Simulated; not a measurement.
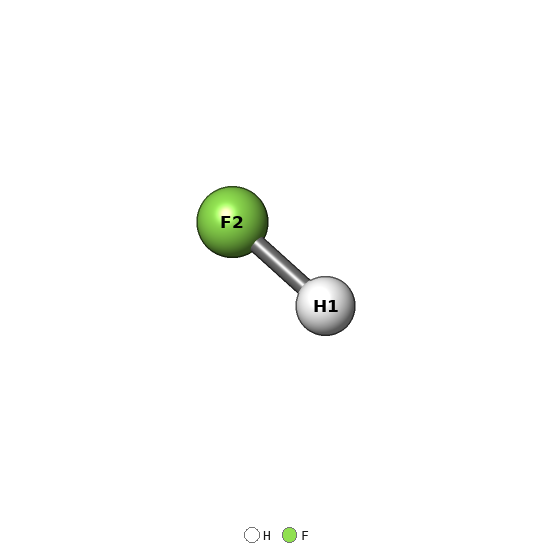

Sticks follow a distance rule. Harmonic vibrations computed with RKS PBE0-D4/def2-TZVP at a stationary point of the same level.

> Is this a minimum or a saddle point?

A minimum: no imaginary frequency, and the lowest mode lies at 4153 cm⁻¹.

> How many vibrational modes are there, and where do they lie?

1 modes: 4153 cm⁻¹.

Timing: the PBE0-D4/def2-TZVP vibrational analysis behind this (2 atoms in its input) took 0.6 s (wall time) on 8 threads of Arm Neoverse V2. The host was shared with other jobs. The program was a development build.
